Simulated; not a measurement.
# AlCdGaS4: relaxing cell and atoms, part 2 of 2

The start is AlCdGaS4, a structure type of another compound, with these elements put in. Where does it settle when we relax cell and atoms, and what is it like there?

DFT, LDA, no spin polarisation, plane waves, PAW. Relaxing cell and atoms. The steps go on from the part before.

## Step 3: The output, continued

The log, continued:

```text
relax step   7: F+E_penalty+E_count = -15819.54696249 eV  Δ(F+E_penalty+E_count) = -1.177e-1 eV  max|allowed force component| = 5.160e-1 eV/Å  Δτ_max = 0.1970 Å  P = -0.516 GPa  Ω = 149.933 Å³  energy of the carried Pulay correction = +8.561e-4 eV  (7 SCF iters, dr2 threshold 7.00e-7 eV, accepted)
relax step   8: F+E_penalty+E_count = -15819.74591368 eV  Δ(F+E_penalty+E_count) = -1.990e-1 eV  max|allowed force component| = 7.486e-1 eV/Å  Δτ_max = 0.1953 Å  P = -0.560 GPa  Ω = 147.388 Å³  energy of the carried Pulay correction = +1.220e-3 eV  (7 SCF iters, dr2 threshold 7.00e-7 eV, accepted)
relax step   9: F+E_penalty+E_count = -15819.95671855 eV  Δ(F+E_penalty+E_count) = -2.108e-1 eV  max|allowed force component| = 8.469e-1 eV/Å  Δτ_max = 0.1950 Å  P = +0.706 GPa  Ω = 143.332 Å³  energy of the carried Pulay correction = +1.812e-3 eV  (8 SCF iters, dr2 threshold 7.00e-7 eV, accepted)
relax step  10: F+E_penalty+E_count = -15820.10324802 eV  Δ(F+E_penalty+E_count) = -1.465e-1 eV  max|allowed force component| = 1.406e0 eV/Å  Δτ_max = 0.1950 Å  P = -0.338 GPa  Ω = 143.059 Å³  energy of the carried Pulay correction = +1.852e-3 eV  (8 SCF iters, dr2 threshold 7.00e-7 eV, accepted)
relax step  11: F+E_penalty+E_count = -15820.35439939 eV  Δ(F+E_penalty+E_count) = -2.512e-1 eV  max|allowed force component| = 3.120e-1 eV/Å  Δτ_max = 0.1948 Å  P = -0.668 GPa  Ω = 141.642 Å³  energy of the carried Pulay correction = +2.063e-3 eV  (8 SCF iters, dr2 threshold 7.00e-7 eV, accepted)
relax step  12: F+E_penalty+E_count = -15820.53673763 eV  Δ(F+E_penalty+E_count) = -1.823e-1 eV  max|allowed force component| = 2.104e-1 eV/Å  Δτ_max = 0.1953 Å  P = -0.324 GPa  Ω = 139.218 Å³  energy of the carried Pulay correction = +2.429e-3 eV  (8 SCF iters, dr2 threshold 7.00e-7 eV, accepted)
relax step  13: F+E_penalty+E_count = -15820.62155180 eV  Δ(F+E_penalty+E_count) = -8.481e-2 eV  max|allowed force component| = 1.256e-1 eV/Å  Δτ_max = 0.2000 Å  P = +0.480 GPa  Ω = 136.967 Å³  energy of the carried Pulay correction = +2.774e-3 eV  (7 SCF iters, dr2 threshold 7.00e-7 eV, accepted)
relax step  14: F+E_penalty+E_count = -15820.63412470 eV  Δ(F+E_penalty+E_count) = -1.257e-2 eV  max|allowed force component| = 7.721e-2 eV/Å  Δτ_max = 0.0294 Å  P = +0.097 GPa  Ω = 137.464 Å³  energy of the carried Pulay correction = +2.697e-3 eV  (5 SCF iters, dr2 threshold 7.00e-7 eV, accepted)
relax step  15: F+E_penalty+E_count = -15820.63857969 eV  Δ(F+E_penalty+E_count) = -4.455e-3 eV  max|allowed force component| = 1.611e-2 eV/Å  Δτ_max = 0.0332 Å  P = +0.014 GPa  Ω = 137.557 Å³  energy of the carried Pulay correction = +2.683e-3 eV  (6 SCF iters, dr2 threshold 3.90e-7 eV, accepted)
relax step  16: F+E_penalty+E_count = -15820.63917695 eV  Δ(F+E_penalty+E_count) = -5.973e-4 eV  max|allowed force component| = 4.952e-3 eV/Å  Δτ_max = 0.0167 Å  P = -0.005 GPa  Ω = 137.583 Å³  energy of the carried Pulay correction = +2.679e-3 eV  (6 SCF iters, dr2 threshold 2.18e-8 eV, accepted)
relax step  17: F+E_penalty+E_count = -15820.63924189 eV  Δ(F+E_penalty+E_count) = -6.494e-5 eV  max|allowed force component| = 1.420e-2 eV/Å  Δτ_max = 0.0097 Å  P = +0.022 GPa  Ω = 137.536 Å³  energy of the carried Pulay correction = +2.686e-3 eV  (8 SCF iters, accepted)
relax step  18: F+E_penalty+E_count = -15820.63927192 eV  Δ(F+E_penalty+E_count) = -3.003e-5 eV  max|allowed force component| = 1.976e-3 eV/Å  Δτ_max = 0.0027 Å  P = +0.004 GPa  Ω = 137.563 Å³  energy of the carried Pulay correction = +2.682e-3 eV  (5 SCF iters, dr2 threshold 1.26e-8 eV, accepted)
Initial wavefunctions: pseudopotential atomic-orbital guess (no wavefunctions were taken with the density)
iter 1 solved again at ethr=1.88e-7 eV; its pass at ethr=3.10e-3 eV (dr2=1.13e-4 eV) is discarded
SCF iter   1: F=—  HF=-15820.638182 eV  |F-HF|=—  |Δ(HF+E_count)|=         —  Δρ=2.78e-4  dr2=5.05e-6  ethr=1.88e-7  ⟨swp⟩=3.0  Hψ=6416  notcnv=0
SCF iter   2: F=—  HF=-15820.638222 eV  |F-HF|=—  |Δ(HF+E_count)|=   4.03e-5  Δρ=1.45e-4  dr2=2.22e-6  ethr=8.41e-9  ⟨swp⟩=2.5  Hψ=1410  notcnv=0
SCF iter   3: F=—  HF=-15820.638237 eV  |F-HF|=—  |Δ(HF+E_count)|=   1.47e-5  Δρ=2.78e-5  dr2=7.57e-8  ethr=3.71e-9  ⟨swp⟩=2.0  Hψ=1283  notcnv=0
SCF iter   4: F=—  HF=-15820.638237 eV  |F-HF|=—  |Δ(HF+E_count)|=   3.64e-7  Δρ=2.88e-6  dr2=4.51e-9  ethr=1.26e-10  ⟨swp⟩=2.0  Hψ=1575  notcnv=0
SCF iter   5: F=—  HF=-15820.638237 eV  |F-HF|=—  |Δ(HF+E_count)|=   5.85e-9  Δρ=8.83e-7  dr2=4.59e-10  ethr=7.52e-12  ⟨swp⟩=2.2  Hψ=1432  notcnv=0
SCF iter   6: F=-15820.638237 eV  HF=-15820.638237 eV  |F-HF|=1.06e-10  |Δ(HF+E_count)|=   1.26e-9  Δρ=4.19e-7  dr2=3.53e-11  ethr=1.00e-12  ⟨swp⟩=6.2  Hψ=4684  notcnv=0
SCF 19 converged in 6 iterations: F = -15820.638237 eV  dr2 = 3.53e-11
relax step  19: F+E_penalty+E_count = -15820.63823729 eV  Δ(F+E_penalty+E_count) = +1.035e-3 eV  max|allowed force component| = 2.182e-3 eV/Å  Δτ_max = 0.0000 Å  P = +0.004 GPa  Ω = 137.563 Å³  stress off target by 1.85e-2 GPa  SCF on the basis re-selected at this cell (its energy is not comparable with the rows above)  (6 SCF iters)
basis re-selected at this cell: Δ(F+E_penalty+E_count) = +1.035e-3 eV, ΔP = +0.000 GPa vs the last step (what re-selecting the basis moved, of the pressure what is left beyond the Pulay correction that the steps carried, after the strain that the cell walked since its last selection, with what the two solves' SCF thresholds leave and, on support functions, any second-order correction that the steps lacked; it is no measure of the basis error at this ecutwfc). The dense FFT grid was sized anew with the basis: this SCF ran on 27×27×75 points, the steps before it on 27×27×90, so part of this shift can come from that change (see relax.cell in the input reference). This SCF's stress stands 1.85e-2 GPa from its target on what of the cell is left free (relax.cell.stress_tol is 5.00e-2 GPa) and its largest allowed force component is 2.18e-3 eV/Å (relax.f_tol is 1.00e-2 eV/Å): within both
SCF converged after 6 iterations
Free energy (F): -15820.638237 eV
Harris-Foulkes:  -15820.638237 eV  (|F-HF|=1.06e-10)
Internal energy: -15820.638237 eV  (E = F + TS)
E sigma→0 (E₀):  -15820.638237 eV
Fermi energy:    7.915707 eV
--- Per-component energies (eV) ---
  E_band       = -548.794860
  E_kinetic    = 1078.771097
  E_local      = -7440.367300  (includes V_loc(G=0)·N_el)
  E_nonlocal   = 599.089126
  E_hartree    = 3432.369785
  E_xc         = -670.135259
  E_vxc        = -662.331015  (∫ρ·V_xc dr)
  E_paw        = -8583.103824  (= ΣΔE_a)
  E_vpaw       = -988.696125  (= ΣTr[D̂ρ^β])
  E_aug_tail   = -0.000131  (compensation charges beyond the density's cutoff)
  E_ewald      = -4240.425286
  E_core_change = 3.163555  (= ΣΔE_core)
  E_smearing   = -0.000000  (= −TS)
  E_closure    = -0.000000  (closes the sum)
  Σ components = -15820.638237   (vs F -15820.638237, Δ=0.00e0)
--- Forces (eV/Å), atoms counted from 1 ---
  atom   1  S      0.00095028    -0.00030303     0.00218363
  atom   2  S     -0.00059655     0.00035993    -0.00096104
  atom   3  Ga     0.00000035     0.00008971    -0.00174991
  atom   4  Al    -0.00009844    -0.00016869     0.00167666
  atom   5  Cd     0.00035273     0.00003392    -0.00032353
  atom   6  S      0.00016064    -0.00002541    -0.00006337
  atom   7  S     -0.00077276     0.00001357    -0.00075252
  max |Σ_I F_I| component: 9.91e-6 eV/Å
--- Stress (GPa, compression-positive) ---
        0.010321      -0.003420      -0.010416
       -0.003420       0.005943       0.006208
       -0.010416       0.006208      -0.005001
  P = ⅓ Tr σ = 0.0038 GPa (0.038 kbar)
--- Band table (eV; the first three rows and the last of 25) ---
  k-point 0: bands = ["-94.3888", "-55.5429", "-55.5411", "-55.5356", "-7.4542", "-7.4401", "-7.4299", "-7.3655", "-7.3607", "-7.0508", "-6.1621", "-5.5343", "-4.4805", "-1.0113", "-1.0062", "-0.9016", "-0.5764", "-0.5704", "1.5127", "2.7470", "3.7173", "3.7289", "4.6838", "5.1394", "5.4896", "5.8277", "6.1799", "6.1885", "6.6149", "7.0902", "8.6784", "9.9240", "10.2586", "10.6666", "11.2005", "11.3300", "12.0578"]
  k-point 1: bands = ["-94.3888", "-55.5429", "-55.5411", "-55.5356", "-7.4544", "-7.4399", "-7.4299", "-7.3655", "-7.3607", "-7.0466", "-6.1869", "-5.5004", "-4.4943", "-1.0114", "-1.0080", "-0.9113", "-0.5768", "-0.5704", "1.5793", "2.7054", "3.6540", "3.7303", "4.5625", "5.4626", "5.4947", "5.7536", "6.1726", "6.2521", "6.5696", "6.9172", "8.7582", "9.9136", "10.3639", "10.6205", "11.1701", "11.3171", "12.0413"]
  k-point 2: bands = ["-94.3888", "-55.5437", "-55.5413", "-55.5356", "-7.5520", "-7.4186", "-7.3947", "-7.3689", "-7.3500", "-6.4631", "-5.6209", "-5.3364", "-4.3213", "-0.9114", "-0.9109", "-0.7423", "-0.5783", "-0.5219", "0.9473", "1.6491", "2.4718", "3.1707", "3.5061", "4.1716", "4.5939", "4.9268", "5.5963", "5.8337", "6.6096", "6.6397", "8.9430", "9.6289", "10.7656", "11.7045", "11.9460", "13.0230", "13.0901"]
  k-point 24: bands = ["-94.3888", "-55.5433", "-55.5420", "-55.5355", "-7.5675", "-7.4328", "-7.3843", "-7.3665", "-7.3493", "-6.2277", "-5.4172", "-5.2852", "-4.3514", "-0.9226", "-0.8655", "-0.6971", "-0.5486", "-0.4748", "0.6798", "1.2544", "2.4542", "2.7787", "3.2562", "3.7656", "4.3161", "5.1356", "5.3392", "5.8284", "6.0695", "6.7343", "9.1139", "9.8577", "11.0588", "11.8557", "12.1608", "12.6902", "12.9635"]
--- Relaxed structure (18 steps of the walk, 18 accepted, 1 SCFs on fresh bases) ---
  F+E_penalty+E_count = -15820.63823729 eV   max|allowed force component| = 2.182e-3 eV/Å   (the final SCF, on the basis selected at the relaxed cell)
  cell:  # Å, volume = 137.5635 Å³
    - [3.852251590497691, 0.00804410423773089, -0.31770039077894635]
    - [-1.9166020452892303, 3.317118426315605, 0.3256247982436841]
    - [-1.035528005114285, 0.6094640219930768, 10.868619686005486]
  atoms:
    - { symbol: S, position: [-0.1073623793627379, 0.10833682744330703, 0.3244854594095182] }
    - { symbol: S, position: [0.4849302227476167, 0.5166629851998485, 0.10040077693040625] }
    - { symbol: Ga, position: [0.18704023762094046, 0.8122833817264178, 0.20951208219154976] }
    - { symbol: Al, position: [0.40933817665977407, 0.5968841412965911, 0.8681453215973647] }
    - { symbol: Cd, position: [-0.02853238273664689, 0.03643517256301629, 0.5525701922274137] }
    - { symbol: S, position: [0.7520592933869492, 0.2566512396098716, 0.8935408899168173] }
    - { symbol: S, position: [0.3380518316841048, 0.6710192521609476, 0.65106427772693] }
--- Löwdin populations: 7 sites ---
  site symbol       q [e]
     0      S      6.3344
     1      S      6.0969
     2     Ga     12.8385
     3     Al      2.4492
     4     Cd     18.7346
     5      S      6.3050
     6      S      6.8040
  spilling = 0.007290 (of n_electrons = 60.000000)
```

It took 3.6 min on 2 threads of Arm Neoverse V1, shared host; peak memory 0.46 GiB.

Relaxation path:

| step | energy from step 1 (eV/cell) | largest force component (eV/Å) | pressure (GPa) | volume (Å³) |
| --- | --- | --- | --- | --- |
| 1 | 0.0000 | 3.0633 | -1.01 | 156.10 |
| 2 | -1.2561 | 1.7675 | -1.06 | 154.98 |
| 3 | -1.9149 | 0.5343 | 0.13 | 151.92 |
| 4 | -2.0078 | 0.5049 | 0.19 | 148.40 |
| 5 | -2.0526 | 0.3420 | -0.07 | 149.92 |
| 6 | -2.1540 | 0.3723 | -0.40 | 150.51 |
| 7 | -2.2717 | 0.5160 | -0.52 | 149.93 |
| 8 | -2.4706 | 0.7486 | -0.56 | 147.39 |
| 9 | -2.6814 | 0.8469 | 0.71 | 143.33 |
| 10 | -2.8279 | 1.4063 | -0.34 | 143.06 |
| 11 | -3.0791 | 0.3120 | -0.67 | 141.64 |
| 12 | -3.2614 | 0.2104 | -0.32 | 139.22 |
| 13 | -3.3462 | 0.1256 | 0.48 | 136.97 |
| 14 | -3.3588 | 0.0772 | 0.10 | 137.46 |
| 15 | -3.3633 | 0.0161 | 0.01 | 137.56 |
| 16 | -3.3639 | 0.0050 | 0.00 | 137.58 |
| 17 | -3.3639 | 0.0142 | 0.02 | 137.54 |
| 18 | -3.3640 | 0.0020 | 0.00 | 137.56 |
| 19 | -3.3629 | 0.0022 | 0.00 | 137.56 |

Step 1 is the start. Step 19 repeats the geometry before on a plane-wave basis chosen anew for that cell, so the energy can jump there without any move; the table keeps such jumps.

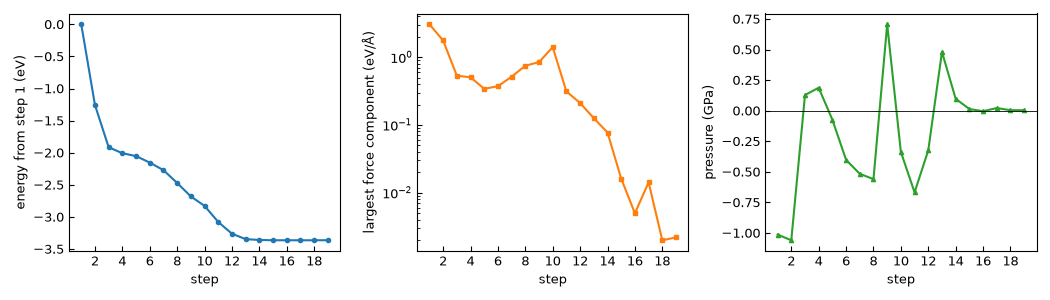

How energy and force, and the pressure, went from step to step.

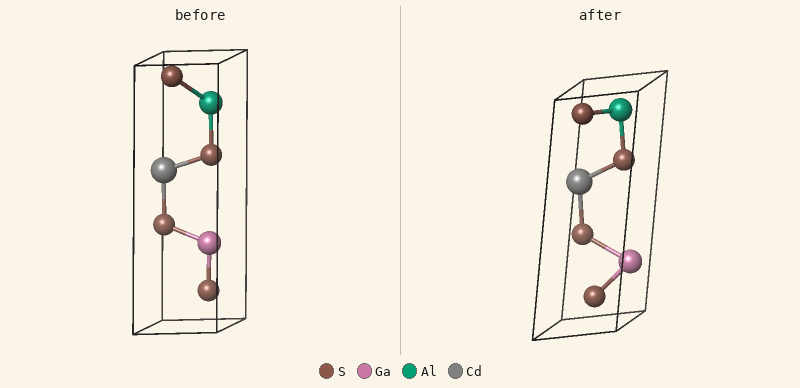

The structure before (left) and after (right), drawn at the same scale. Each atom of the cell is drawn once.

| input's cell | before | after | change |
| --- | --- | --- | --- |
| a (Å) | 3.821 | 3.865 | +1.2 % |
| b (Å) | 3.835 | 3.845 | +0.3 % |
| c (Å) | 12.291 | 10.935 | -11.0 % |
| α (°) | 89.94 | 79.66 | -10.28° |
| β (°) | 90.95 | 100.13 | +9.18° |
| γ (°) | 119.90 | 120.13 | +0.23° |
| volume (Å³/atom) | 22.30 | 19.65 | -11.9 % |

Largest move: Ga3, 1.16 Å, apart from the change of the cell.

## Step 4: Total and projected density of states

States per cell by energy window, from dos.tsv and pdos.tsv (tetrahedra; eV from the Fermi level):

| from | to | total | Al p | Cd d | Ga s | Ga p | S p |
| --- | --- | --- | --- | --- | --- | --- | --- |
| -9.0 | -8.0 | 9.99 | 0.04 | 9.06 | 0.04 | 0.03 | 0.61 |
| -8.0 | -7.0 | 1.90 | 0.07 | 0.17 | 0.33 | 0.02 | 0.95 |
| -7.0 | -6.0 | 1.72 | 0.08 | 0.06 | 0.32 | 0.02 | 0.93 |
| -6.0 | -5.0 | 2.92 | 0.30 | 0.07 | 0.09 | 0.13 | 1.92 |
| -5.0 | -4.0 | 4.33 | 0.33 | 0.09 | 0.07 | 0.29 | 3.17 |
| -4.0 | -3.0 | 3.81 | 0.10 | 0.09 | 0.03 | 0.35 | 2.97 |
| -3.0 | -2.0 | 4.25 | 0.06 | 0.11 | 0.02 | 0.24 | 3.57 |
| -2.0 | -1.0 | 4.69 | 0.06 | 0.09 | 0.03 | 0.10 | 4.20 |
| -1.0 | 0.0 | 0.40 | 0.00 | 0.01 | 0.00 | 0.01 | 0.36 |
| 0.0 | 1.0 | 0.12 | 0.00 | 0.00 | 0.04 | 0.00 | 0.05 |
| 1.0 | 2.0 | 2.47 | 0.19 | 0.01 | 0.68 | 0.03 | 0.96 |
| 2.0 | 3.0 | 2.43 | 0.48 | 0.00 | 0.04 | 0.18 | 0.43 |

On the mesh the valence top lies at -0.76 eV and the conduction bottom at 0.76 eV on this scale.

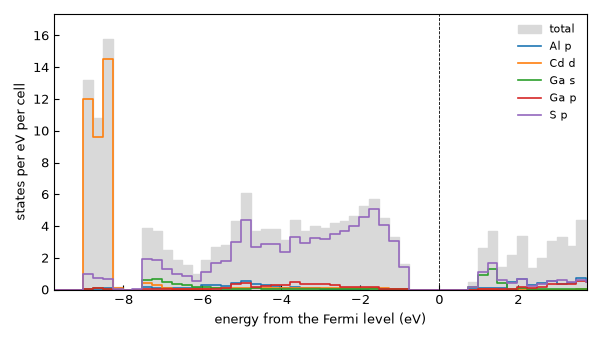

Total and projected density of states, in bins of 0.25 eV.

## Step 5: How the electrons are shared

By element, from the tables in the log (a charge is positive for electrons lost): Löwdin charges also hold the electrons that the projection spills.

| element | atoms | Löwdin charge (e) |
| --- | --- | --- |
| S | 4 | -0.80 to -0.10 |
| Ga | 1 | +0.16 |
| Al | 1 | +0.55 |
| Cd | 1 | +1.27 |

The Löwdin projection spills 0.7 % of the electrons and depends on the orbitals chosen; where it disagrees with Bader's partition, neither is an observable.

## Step 6: Real-space fields

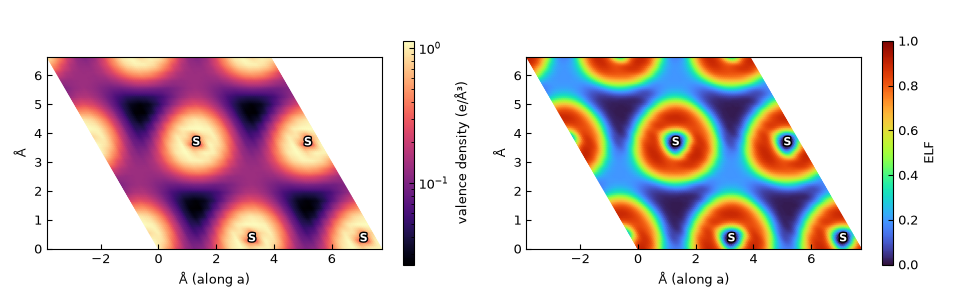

Valence density (left, log scale) and ELF (right) in the plane spanned by a and b at height 0.324 along c (axes of the input's cell); atoms within 0.2 Å are lettered, 2×2 cells. These are the smooth PAW fields, not the true ones near the nuclei.

At the density minimum on some short contacts:

| contact | length (Å) | minimum at (fraction) | density (e/Å³) | ELF |
| --- | --- | --- | --- | --- |
| Al4–S6 | 2.240 | none clear | – | – |
| S1–Cd5 | 2.441 | 0.50 | 0.497 | 0.34 |
| S2–Ga3 | 2.505 | 0.55 | 0.386 | 0.43 |

## Step 7: Outcome

What follows sums up all 2 parts.

| quantity | value |
| --- | --- |
| moves | 17 |
| energy gained | 480.6 meV/atom |
| largest move | 1.16 Å (Ga3) |
| space group (0.01 Å), before / after | P1 / Cm |
| cell | a = 3.865 Å, b = 3.845 Å, c = 10.935 Å, α = 79.66°, β = 100.13°, γ = 120.13° |
| volume | 19.65 Å³/atom (-11.9 %) |
| pressure at the end | 0.00 GPa |
| formation energy (elements from separate runs) | -0.70 eV/atom |
| gap (mesh) | 1.53 eV, indirect |
| least direct gap | 1.59 eV |

**Reading.** The volume shrank by 11.9 %, and the largest move of an atom is 1.16 Å apart from the change of the cell; the energy fell by 480.6 meV per atom. The shape changed more than that tells: the edges moved by +1, +0, -11 %. Within 0.01 Å the space group went from P1 to Cm. The levels show a gap of 1.53 eV, with the least direct gap at 1.59 eV; within 0.7 eV of the edges the states project mainly on S p (91 %) below and S p (44 %) and Ga s (35 %) above. Gaps from semilocal functionals tend to lie below the measured ones. Against the elements' reference phases (alpha-S8 (Fddd), alpha-Ga (Cmce), Al fcc, Cd hcp; separate runs with the same functional) the formation energy is -0.70 eV per atom, which says nothing yet of rival compounds.
